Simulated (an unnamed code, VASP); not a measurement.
# Cross-check of BN (hBN, 3 layers, AB stacking) between VASP and the unnamed code

Aim: how closely do two programs agree when they are given the same cell, functional and k mesh? The cell is taken from a series of runs on this material, whose earlier steps may have relaxed or scaled it; both programs get it as it stands.

Program: the unnamed code. Level of theory: plane waves, with VASP 6.6.1 beside it; single point at PBE with D3(BJ). Results are calculated unless marked as measured.

**1. The starting structure**

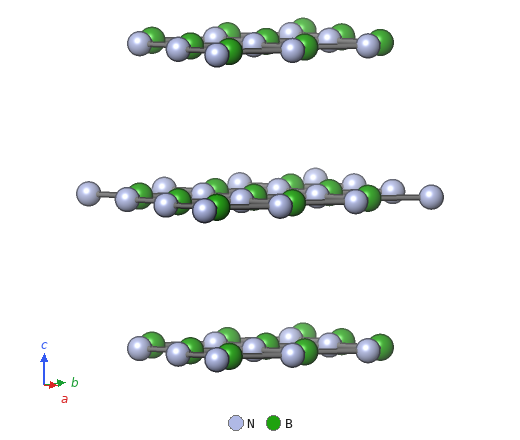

The starting structure, seen from the side, with the c axis up (nitrogen light blue, boron green). 3×3×1 cells are drawn. Bonds to atoms that aren't drawn are left out. Some periodic images of atoms are drawn too.

The cell holds 6 atoms: 3 N and 3 B. Its edges and angles: a = 2.512 Å, b = 2.512 Å, c = 23.600 Å, α = 90.0°, β = 90.0°, γ = 120.0°. Vacuum lies along c.

**2. The unnamed code: relaxation, PBE with D3(BJ)**

The unnamed code runs on its default PAW (the set named soft_2) files.

This run makes the geometry at which the two programs are then compared.

File input.yaml:

```yaml
crystal:
  lattice:
    - [2.512, 0.0, 0.0]
    - [-1.256, 2.1754558143, 0.0]
    - [0.0, 0.0, 23.6]
  atoms:
    - { symbol: "N", position: [0.6666666667, 0.3333333333, 0.3601694915] }
    - { symbol: B, position: [0.3333333333, 0.6666666667, 0.3601694915] }
    - { symbol: "N", position: [0.0, 0.0, 0.5] }
    - { symbol: B, position: [0.6666666667, 0.3333333333, 0.5] }
    - { symbol: "N", position: [0.6666666667, 0.3333333333, 0.6398305085] }
    - { symbol: B, position: [0.3333333333, 0.6666666667, 0.6398305085] }
kpoints:
  mp_grid: { grid: [12, 12, 1] }
hamiltonian:
  xc: pbe
  dispersion: d3bj
scf:
  occupations: { method: fermi_dirac, width: 0.05 }
  convergence: { dr2_threshold: 1.0e-08 }
efield:
  axis: 3
  dipole_correction: true
  ramp_position: 0.97
  ramp_width: 0.04
relax:
  f_tol: 0.01
  cell: { fix: [c, alpha, beta] }
output:
  write_potential: true
  write_density: true
  volumetric_format: npy
```

The run is started by

```bash
> dft run input.yaml --threads 4 --pin off --max-ram 8192MiB --backend cpu --events-out ev --progress --plain --runs-dir out
```

Numbers of over 12 decimals in the logs are rounded to 6 here.

Output:

```text
Warning: relax.cell: scf.convergence.dr2_threshold = 1e-8 eV is looser than the 6e-10 eV advised for a relaxation that steers and ends on the stress (1e-10 eV for each atom of the cell: 6). What an SCF threshold leaves in a stress goes as its square root, and in the free energy as the threshold itself, and one threshold admits the most on a small cell: [figures from the program's tests cut] Set scf.convergence.dr2_threshold to 6e-10 eV or tighter. The threshold is an SCF's pass mark: one that does not reach it within its budget of iterations ends unconverged, or closes short of it on a stop that the run arms, and scf.convergence.dr2_threshold's page says what that costs each kind of run
Engine: dft, x86_64-unknown-linux-gnu
Pseudopotentials: kind: paw
Pseudopotential: N, paw, valence charge 5, recommended cutoff 420 eV (normal), N.paw
Pseudopotential: B, paw, valence charge 3, recommended cutoff 420 eV (normal), B.paw
Functional definition: PBE
  parameter kappa = 0.804
  parameter beta = 0.066725
  exchange = pbe_x(kappa = kappa, mu = beta*pi^2/3)
  correlation = pbe_c(beta = beta)
Crystal: 6 atoms, lattice volume = 128.968 Å³
Basis set: ecut = 420 eV, 2533 PW (Γ), exchange–correlation on 36×36×320 points (8 copies of the dense FFT grid, shifted against one another)
Bands: 18, of which v1, the nominal top of the filled ones, is band 12 counted from 1 (11 counted from 0)
Symmetry: 6 space group operations
k-points: 19 of 144 (time reversal used)
Non-local potential: N, projectors of the file, l = 0: 2, l = 1: 2, l = 2: 1
Non-local potential: B, projectors of the file, l = 0: 2, l = 1: 2, l = 2: 1
PAW form: soft (Blöchl's): semilocal exchange-correlation on the pseudo side does not see the compensation charge
PAW one-centre angular grid: N, 110 points (default); XC on 64 Gauss nodes
PAW one-centre angular grid: B, 110 points (default); XC on 64 Gauss nodes
Initial density: superposition of atomic densities (neutral atoms: chi_scale 0, normalization atom), corrected by the library's trained network
Initial wavefunctions: pseudopotential atomic-orbital guess
Functional: x = pbe(κ = 0.804, μ = 0.219515), c = pbe(β = 0.066725)
SCF iter   1: F=—  HF=-1627.937515 eV  |F-HF|=—  |Δ(HF+E_count)|=         —  Δρ=1.84e-3  dr2=4.23e-3  ethr=1.77e-3  p=-0.000 e·Å  D=-5.55e-4 V/Å  ΔV_dip=0.01 eV  dr2_dipole=3.51e-7  V_vac-E_F(+/−)=3.27/3.26 eV  ⟨swp⟩=7.5  Hψ=2167  notcnv=0
efield: sawtooth ramp at fractional position 0.9700 (set: `efield.ramp_position`, or a place that a band, a saddle search or an elastic batch's reference lends), width 0.0400; the density the first Hamiltonian is built on has a dipole p = -0.000 e·Å; the dipole correction subtracts the counter field D = -5.55e-4 V/Å, which shifts the + side's vacuum level by +0.01 eV against the − side's; the planar-averaged density in the ramp window peaks in size at 5.8e-5 e/Å³
preconditioner: auto → none  [insulator: Δε(μ)=4.359 eV  Ē_g=14.861 eV  σ=0.050 eV  W_gap=1.00  n_scr=14 (ndim 8)  ℏωp=16.0 eV  f_vac=0.570  D(μ)=0.00/eV (n_scr^D=0)  ε∞_Penn≈2.2]
SCF iter   2: F=—  HF=-1627.939742 eV  |F-HF|=—  |Δ(HF+E_count)|=   2.23e-3  Δρ=9.09e-4  dr2=1.23e-3  ethr=1.76e-5  p=-0.000 e·Å  D=-5.89e-5 V/Å  ΔV_dip=0.00 eV  dr2_dipole=1.20e-8  V_vac-E_F(+/−)=3.56/3.55 eV  ⟨swp⟩=2.2  Hψ=783  notcnv=0  defer=18
SCF iter   3: F=—  HF=-1627.939774 eV  |F-HF|=—  |Δ(HF+E_count)|=   3.22e-5  Δρ=5.71e-4  dr2=1.35e-4  ethr=5.13e-6  p=-0.000 e·Å  D=-1.33e-4 V/Å  ΔV_dip=0.00 eV  dr2_dipole=1.17e-8  V_vac-E_F(+/−)=3.50/3.50 eV  ⟨swp⟩=2.0  Hψ=460  notcnv=0  defer=18
SCF iter   4: F=—  HF=-1627.940083 eV  |F-HF|=—  |Δ(HF+E_count)|=   3.08e-4  Δρ=1.35e-4  dr2=1.68e-5  ethr=5.62e-7  p=0.000 e·Å  D=4.36e-6 V/Å  ΔV_dip=-0.00 eV  dr2_dipole=8.47e-10  V_vac-E_F(+/−)=3.56/3.56 eV  ⟨swp⟩=2.0  Hψ=569  notcnv=0  defer=18
SCF iter   5: F=—  HF=-1627.940088 eV  |F-HF|=—  |Δ(HF+E_count)|=   5.20e-6  Δρ=3.05e-5  dr2=9.29e-7  ethr=7.00e-8  p=-0.000 e·Å  D=-2.63e-6 V/Å  ΔV_dip=0.00 eV  dr2_dipole=4.48e-11  V_vac-E_F(+/−)=3.57/3.57 eV  ⟨swp⟩=2.0  Hψ=530  notcnv=0  defer=18
SCF iter   6: F=—  HF=-1627.940084 eV  |F-HF|=—  |Δ(HF+E_count)|=   4.22e-6  Δρ=1.02e-5  dr2=6.15e-8  ethr=3.87e-9  p=0.000 e·Å  D=4.58e-6 V/Å  ΔV_dip=-0.00 eV  dr2_dipole=4.15e-11  V_vac-E_F(+/−)=3.57/3.57 eV  ⟨swp⟩=2.0  Hψ=544  notcnv=0  defer=23
SCF iter   7: F=-1627.940084 eV  HF=-1627.940084 eV  |F-HF|=3.18e-8  |Δ(HF+E_count)|=   5.70e-7  Δρ=1.60e-6  dr2=1.59e-9  ethr=4.17e-11  p=-0.000 e·Å  D=-2.36e-6 V/Å  ΔV_dip=0.00 eV  dr2_dipole=7.15e-11  V_vac-E_F(+/−)=3.57/3.57 eV  ⟨swp⟩=9.4  Hψ=2109  notcnv=0
SCF 1 converged in 7 iterations: F = -1627.940084 eV  dr2 = 1.59e-9
[...]
SCF iter   6: F=—  HF=-1627.942330 eV  |F-HF|=—  |Δ(HF+E_count)|=   2.07e-7  Δρ=4.65e-6  dr2=1.59e-8  ethr=2.65e-9  p=0.000 e·Å  D=2.54e-6 V/Å  ΔV_dip=-0.00 eV  dr2_dipole=5.58e-13  V_vac-E_F(+/−)=3.56/3.56 eV  ⟨swp⟩=2.4  Hψ=548  notcnv=0
SCF iter   7: F=-1627.942330 eV  HF=-1627.942330 eV  |F-HF|=1.24e-10  |Δ(HF+E_count)|=   1.52e-8  Δρ=9.53e-7  dr2=8.47e-10  ethr=4.17e-11  p=0.000 e·Å  D=3.85e-6 V/Å  ΔV_dip=-0.00 eV  dr2_dipole=3.31e-12  V_vac-E_F(+/−)=3.56/3.56 eV  ⟨swp⟩=8.1  Hψ=1904  notcnv=0
SCF 3 converged in 7 iterations: F = -1627.942330 eV  dr2 = 8.47e-10
  greatest PAW one-centre occupation: 0.797 electrons in one spin orbital (limit 2), on the N atom at site 4 (counted from 0), in its partial waves of l = 0
relax step   3: F+E_penalty+E_count = -1627.94232979 eV  Δ(F+E_penalty+E_count) = -4.969e-4 eV  max|allowed force component| = 1.179e-3 eV/Å  Δτ_max = 0.0125 Å  P = -0.003 GPa  Ω = 128.479 Å³  energy of the carried Pulay correction = +7.683e-4 eV  fix = [c, alpha, beta]  reactions: c -0.027 GPa  (7 SCF iters, accepted)
Initial wavefunctions: pseudopotential atomic-orbital guess (no wavefunctions were taken with the density)
iter 1 solved again at ethr=1.85e-7 eV; its pass at ethr=3.10e-3 eV (dr2=4.43e-5 eV) is discarded
SCF iter   1: F=—  HF=-1627.941526 eV  |F-HF|=—  |Δ(HF+E_count)|=         —  Δρ=1.70e-5  dr2=4.46e-8  ethr=1.85e-7  p=0.000 e·Å  D=3.85e-6 V/Å  ΔV_dip=-0.00 eV  dr2_dipole=5.86e-12  V_vac-E_F(+/−)=3.56/3.56 eV  ⟨swp⟩=3.4  Hψ=3284  notcnv=0
efield: sawtooth ramp at fractional position 0.9700 (set: `efield.ramp_position`, or a place that a band, a saddle search or an elastic batch's reference lends), width 0.0400; the density the first Hamiltonian is built on has a dipole p = 0.000 e·Å; the dipole correction subtracts the counter field D = 3.85e-6 V/Å, which shifts the + side's vacuum level by -0.00 eV against the − side's; the planar-averaged density in the ramp window peaks in size at 1.0e-6 e/Å³
preconditioner: auto → none  [insulator: Δε(μ)=4.440 eV  Ē_g=14.965 eV  σ=0.050 eV  W_gap=1.00  n_scr=14 (ndim 8)  ℏωp=16.0 eV  f_vac=0.567  D(μ)=0.00/eV (n_scr^D=0)  ε∞_Penn≈2.2]
SCF iter   2: F=—  HF=-1627.941528 eV  |F-HF|=—  |Δ(HF+E_count)|=   2.24e-6  Δρ=8.25e-6  dr2=9.83e-9  ethr=4.17e-11  p=0.000 e·Å  D=1.82e-6 V/Å  ΔV_dip=-0.00 eV  dr2_dipole=4.03e-12  V_vac-E_F(+/−)=3.56/3.56 eV  ⟨swp⟩=10.0  Hψ=2705  notcnv=0
SCF iter   3: F=-1627.941528 eV  HF=-1627.941528 eV  |F-HF|=5.90e-10  |Δ(HF+E_count)|=   4.12e-8  Δρ=9.68e-7  dr2=1.21e-9  ethr=4.10e-11  p=0.000 e·Å  D=6.50e-6 V/Å  ΔV_dip=-0.00 eV  dr2_dipole=4.66e-11  V_vac-E_F(+/−)=3.56/3.56 eV  ⟨swp⟩=6.0  Hψ=1994  notcnv=0
SCF 4 converged in 3 iterations: F = -1627.941528 eV  dr2 = 1.21e-9
relax step   4: F+E_penalty+E_count = -1627.94152831 eV  Δ(F+E_penalty+E_count) = +8.015e-4 eV  max|allowed force component| = 1.206e-3 eV/Å  Δτ_max = 0.0000 Å  P = -0.013 GPa  Ω = 128.479 Å³  fix = [c, alpha, beta]  reactions: c -0.001 GPa  stress off target by 1.82e-2 GPa on what of the cell is left free  SCF on the basis re-selected at this cell (its energy is not comparable with the rows above)  (3 SCF iters)
basis re-selected at this cell: Δ(F+E_penalty+E_count) = +8.015e-4 eV, ΔP = -0.009 GPa vs the last step (what re-selecting the basis moved, of the pressure what is left beyond the Pulay correction that the steps carried, after the strain that the cell walked since its last selection, with what the two solves' SCF thresholds leave and, on support functions, any second-order correction that the steps lacked; it is no m [...]
WARN: The output density's exchange-correlation potential varies sharply where the density is thin. Do not read a vacuum level from v_tot or v_xc, or from such a field of the output density. On a cell that repeats whose density bears no net charge and no dipole along the vacuum's axis use v_es (v_loc + v_h of the components); under efield.dipole_correction with no amplitude use v_es + v_field, which holds any externa [...]
SCF converged after 3 iterations
Free energy (F): -1627.941528 eV
Harris-Foulkes:  -1627.941528 eV  (|F-HF|=5.90e-10)
Internal energy: -1627.941528 eV  (E = F + TS)
E sigma→0 (E₀):  -1627.941528 eV
Fermi energy:    0.891852 eV
Dipole field:    D = -0.000005 V/Å  (p = -0.000004 e·Å, saw-weighted, corrected)
Work function:   Φ+ = 3.5593 eV   Φ− = 3.5592 eV
Levels:          The Fermi level and band energies are counted from a zero that moves with the ramp; work functions are not
--- Per-component energies (eV) ---
  E_band       = -203.578381
  E_kinetic    = 549.519292
  E_local      = -14477.287182  (includes V_loc(G=0)·N_el)
  E_nonlocal   = 173.338343
  E_hartree    = 6981.093854
  E_xc         = -276.403142
  E_vxc        = -342.891186  (∫ρ·V_xc dr)
  E_paw        = -620.383585  (= ΣΔE_a)
  E_vpaw       = -68.448544  (= ΣTr[D̂ρ^β])
  E_aug_tail   = 0.000298  (compensation charges beyond the density's cutoff)
  E_efield     = 0.000000  (sawtooth field / dipole correction)
  E_vefield    = 0.000028  (∫n·V_field dr)
  E_ewald      = 6042.884556
  E_disp       = -0.703963  (pairwise vdW)
  E_smearing   = -0.000000  (= −TS)
  E_closure    = 0.000000  (closes the sum)
  Σ components = -1627.941528   (vs F -1627.941528, Δ=0.00e0)
--- Forces (eV/Å), atoms counted from 1 ---
  atom   1  N      0.00000000     0.00000000    -0.00116749
  atom   2  B     -0.00000000    -0.00000000     0.00115639
  atom   3  N      0.00000000     0.00000000    -0.00001311
  atom   4  B     -0.00000000    -0.00000000    -0.00000862
  atom   5  N      0.00000000     0.00000000     0.00121209
  atom   6  B     -0.00000000    -0.00000000    -0.00114498
  max |Σ_I F_I| component: 3.43e-5 eV/Å
--- Stress (GPa, compression-positive) ---
       -0.018164      -0.000000       0.000000
       -0.000000      -0.018164       0.000000
        0.000000       0.000000      -0.001353
  P = ⅓ Tr σ = -0.0126 GPa (-0.126 kbar)
--- Band table (eV; the first three rows and the last of 19) ---
  k-point 0: bands = [... 8 lower, -2.7241, -2.7241, -2.6332, -2.6332, 3.4815, 3.7528, 4.5880, 5.3765, ... 2 higher]
  k-point 1: bands = [... 8 lower, -3.1908, -2.9829, -2.9818, -2.8902, 3.7141, 3.9723, 4.8131, 5.5856, ... 2 higher]
  k-point 2: bands = [... 8 lower, -4.5905, -3.6116, -3.6090, -3.5170, 4.3721, 4.6070, 5.4662, 6.1431, ... 2 higher]
  k-point 18: bands = [... 8 lower, -8.4617, -1.4325, -1.3927, -1.3228, 3.2265, 3.2752, 3.4139, 10.6679, ... 2 higher]
--- Relaxed structure (3 steps of the walk, 3 accepted, 1 SCFs on fresh bases) ---
  F+E_penalty+E_count = -1627.94152831 eV   max|allowed force component| = 1.206e-3 eV/Å   (the final SCF, on the basis selected at the relaxed cell)
  cell:  # Å, volume = 128.4788 Å³
    - [2.507231, 0.0, 0]
    - [-1.253615, 2.171326, 0]
    - [0, 0, 23.6]
  atoms:
    - { symbol: N, position: [0.666667, 0.333333, 0.359200] }
    - { symbol: B, position: [0.333333, 0.666667, 0.359237] }
    - { symbol: N, position: [-1.952993771854915e-17, -1.850371707681668e-17, 0.500001] }
    - { symbol: B, position: [0.666667, 0.333333, 0.500001] }
    - { symbol: N, position: [0.666667, 0.333333, 0.640799] }
    - { symbol: B, position: [0.333333, 0.666667, 0.640761] }
```

Elapsed: 4.1 s, on 4 threads of Intel Xeon Platinum 8559C (Emerald Rapids), shared host; peak memory 0.45 GiB.

(Continued in part 2 of 2.)

[Lines on the potential files, build, host, timing and source positions are cut from VASP's logs without a mark.]

[Logs are printed without paths, hosts, clocks, repeated set-up lines and the standing remarks that a program may print on its own settings, such as how far it seeks lower states.]

[Hosts, paths, dates, database ids (printed as entryN), source tags and the programs' standing remarks are cut or masked in the printed files.]
